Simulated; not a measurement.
IrO: single-point calculation

IrO (P6₃/mmc, 4 atoms in the cell), computed with DFT r2SCAN, scalar-relativistic, plane waves, PAW.

The structure was built on a prototype by a generator; it need not be a known phase. The run did not end well. It belongs to a series of runs on one base structure; here: volume fm: 1.1 V/V0. Figures and captions count atoms from 1; the log counts them from 0 in places.

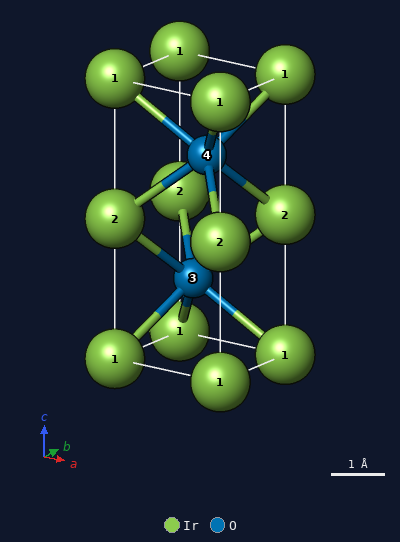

**Figure 1.** The structure as given in the input (ball-and-stick view of the cell of the calculation, seen slightly off an axis; atoms are numbered from 1 in the order of the input). An atom can appear more than once, as a periodic image.

**The input**
```yaml
crystal:
  lattice:
    - [3.3012258759, 0.0, 0.0]
    - [-1.6506129379, 2.8589454721, 0.0]
    - [0.0, 0.0, 5.4588257335]
  atoms:
    - { symbol: Ir, position: [0.0, 0.0, 0.0], spin: 2.5 }
    - { symbol: Ir, position: [0.0, 0.0, 0.5], spin: 2.5 }
    - { symbol: O, position: [0.3333333333, 0.6666666667, 0.25] }
    - { symbol: O, position: [0.6666666667, 0.3333333333, 0.75] }
basis:
  ecutwfc: 500
kpoints:
  mp_grid: { grid: [18, 18, 8] }
hamiltonian:
  xc: r2scan
scf:
  occupations: { method: gaussian, width: 0.1 }
output:
  forces: true
  stress: true
  eigenvalues: true
  populations: true
magnetization:
  spin_polarized: true
```

Machine: 1 thread of Intel Xeon @ 2.50GHz (Skylake/Cascade Lake), 189 GiB of memory available, shared host.

Launch command:
```bash
dft run input.yaml --threads 1 --pin off --max-ram 2560MiB --backend cpu --events-out ev --progress --plain --runs-dir out
```

**Log**
```
Engine: dft, x86_64-unknown-linux-gnu
Pseudopotentials: kind: paw
Pseudopotential: Ir, paw, valence charge 17, recommended cutoff 500 eV (meta_gga), Ir.paw
Pseudopotential: O, paw, valence charge 6, recommended cutoff 500 eV (meta_gga), O.paw
Functional definition: r2SCAN
  parameter k0 = 0.174
  parameter k1 = 0.065
  parameter a1 = 4.9479
  exchange = r2scan_x(k0 = k0, k1 = k1, a1 = a1)
  correlation = r2scan_c
Crystal: 4 atoms, lattice volume = 51.521 Å³
Basis set: ecut = 500 eV, 1291 PW (Γ), exchange–correlation on 100×100×160 points (64 copies of the dense FFT grid, shifted against one another)
Bands: 31, of which v1, the nominal top of the filled ones, is band 23 counted from 1 (22 counted from 0)
Symmetry: 24 space group operations
Space group: P63/mmc (ITA 194), of the structure as read, at distance tolerance 3.7e-5 Å
Magnetic group: BNS 194.263 (UNI 1493), of the structure as read, at distance tolerance 3.7e-5 Å
k-points: 185 of 2592
Non-local potential: Ir, projectors of the file, l = 0: 3, l = 1: 2, l = 2: 2, l = 3: 1
Non-local potential: O, projectors of the file, l = 0: 2, l = 1: 2, l = 2: 1
PAW form: soft (Blöchl's): semilocal exchange-correlation on the pseudo side does not see the compensation charge
PAW frozen core: Ir, regenerated for the run's functional (the file was generated under x = pbe(κ = 0.804, μ = 0.2195149727645171), c = pbe(β = 0.06672455060314922))
PAW frozen core: O, regenerated for the run's functional (the file was generated under x = pbe(κ = 0.804, μ = 0.2195149727645171), c = pbe(β = 0.06672455060314922))
PAW one-centre angular grid: Ir, 590 points (default); XC on 160 Gauss nodes
PAW one-centre angular grid: O, 302 points (default); XC on 160 Gauss nodes
Initial density: superposition of atomic densities (chi_scale 0.1, normalization cell, long waves kept (reshape's long-wave potential 0.00 eV rms))
Starting moments: Σ|m| = 5 μB on 2 of 4 sites
Initial wavefunctions: pseudopotential atomic-orbital guess
Functional: x = r2scan, c = r2scan; τ floored in thin density (d = 2e-4 eV/Å³)
SCF iter   1: F=—  HF=-25024.188536 eV  |F-HF|=—  |Δ(HF+E_count)|=         —  Δρ=7.20e-2 (↑3.97e-2 ↓7.20e-2)  dr2=5.25e0  dr2_τ=1.34e-1  dr2_m=2.52e-1  M=3.657 μB ∫|m|=3.658 μB  β_m=1.00  ethr=3.10e-3  ⟨swp⟩=5.5  Hψ=41718  notcnv=0
Mixer restart at iter 1: flushing history
preconditioner: auto → Kerker (q_TF=auto, 2.677 Å⁻¹)  [metal: Δε(μ)=0.007 eV  Ē_g=10.992 eV  σ=0.100 eV  W_gap=0.04  n_scr=22 (ndim 8)  ℏωp=28.3 eV  f_vac=0.000  D(μ)=4.20/eV (n_scr^D=42)]
spin=Collinear: Kerker preconditioning applied to the charge; magnetization (m = ρ↑ − ρ↓) channel mixes plain (no charge-response kernel on spin).
SCF iter   2: F=—  HF=-25024.894461 eV  |F-HF|=—  |Δ(HF+E_count)|=   7.06e-1  Δρ=4.22e-2 (↑2.61e-2 ↓4.22e-2)  dr2=1.56e0  dr2_τ=2.57e-2  dr2_m=4.18e-2  M=3.565 μB ∫|m|=3.569 μB  β_m=1.00  ethr=3.10e-3  ⟨swp⟩=2.8  Hψ=22881  notcnv=0  defer=839  κ⁻¹=1.0e0(r=1)
SCF iter   3: F=—  HF=-25025.552878 eV  |F-HF|=—  |Δ(HF+E_count)|=   6.58e-1  Δρ=2.37e-2 (↑1.92e-2 ↓2.37e-2)  dr2=3.75e-1  dr2_τ=5.96e-3  dr2_m=4.73e-3  M=3.459 μB ∫|m|=3.470 μB  β_m=1.00  ethr=3.10e-3  ⟨swp⟩=2.5  Hψ=18670  notcnv=0  defer=843  κ⁻¹=7.1e-2(r=2)
SCF iter   4: F=—  HF=-25025.780071 eV  |F-HF|=—  |Δ(HF+E_count)|=   2.27e-1  Δρ=1.35e-2 (↑1.34e-2 ↓1.35e-2)  dr2=1.39e-1  dr2_τ=2.65e-3  dr2_m=3.22e-3  M=3.301 μB ∫|m|=3.314 μB  β_m=1.00  ethr=8.16e-4  ⟨swp⟩=2.0  Hψ=16397  notcnv=0  defer=854  κ⁻¹=1.4e-2(r=3)
SCF iter   5: F=—  HF=-25025.934384 eV  |F-HF|=—  |Δ(HF+E_count)|=         —  Δρ=5.40e-3 (↑5.40e-3 ↓4.81e-3)  dr2=1.12e-2  dr2_τ=1.23e-3  dr2_m=7.70e-3  M=2.923 μB ∫|m|=2.932 μB  β_m=1.00  ethr=3.01e-4  ⟨swp⟩=2.4  Hψ=20501  notcnv=0  defer=855
Mixer restart at iter 5: flushing history
SCF iter   6: F=—  HF=-25025.943751 eV  |F-HF|=—  |Δ(HF+E_count)|=   9.37e-3  Δρ=3.57e-3 (↑3.57e-3 ↓3.23e-3)  dr2=7.05e-3  dr2_τ=5.09e-4  dr2_m=2.66e-3  M=2.825 μB ∫|m|=2.833 μB  β_m=1.00  ethr=2.43e-5  ⟨swp⟩=2.6  Hψ=21521  notcnv=0  defer=855  κ⁻¹=1.0e0(r=1)
```

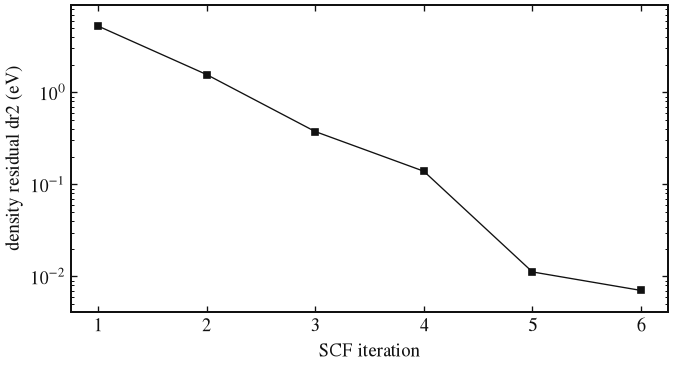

**Figure 2.** Convergence of the self-consistent field: density residual dr2 against the SCF iteration. The run ended after 6 iterations.

```
Error: SIGTERM received: cancelled by the caller after 6 completed SCF iterations
```

**Outcome**

```json
{"quantity": "outcome", "value": "stopped at the time limit"}
{"quantity": "space group (tolerance 0.01 Å)", "value": "P6₃/mmc (194)"}
{"quantity": "wall time", "value": "70 s"}
{"quantity": "peak memory", "value": "0.79 GiB"}
```

The run was cut off by its time limit, so the output is incomplete. The electronic state found may not be the lowest one.
